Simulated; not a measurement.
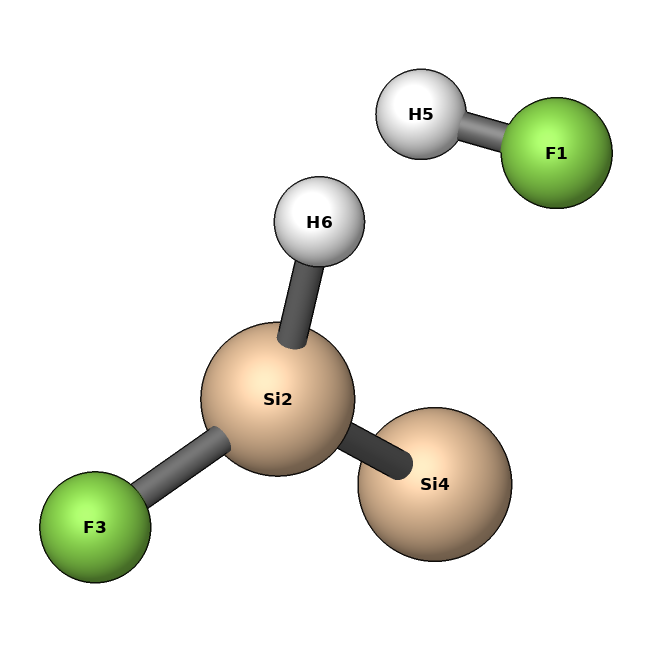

The questions are on Mulliken charges. The geometry was computed by an optimisation with PBE0-D4/def2-TZVP. No frequency run is at hand to confirm it as a minimum. Properties computed with RKS PBE0-D4/def2-TZVP.

Which atom carries the highest charge (most positive or least negative)?

Answer. H5 (0.40 e).

And the lowest?

Answer. F3 (−0.30 e).

List the Mulliken charges.

```tsv
atom	value (e)
F1	−0.29
Si2	0.27
F3	−0.30
Si4	−0.08
H5	0.40
H6	0.00
```

Mulliken values depend strongly on the basis set and can even reverse the polarity of a bond.

Run time: a run of the PBE0-D4/def2-TZVP calculation behind this (6 atoms in its input) took 86 s on 2 threads of Intel Xeon at 2.5 GHz. The host was shared, and the program was a development build.
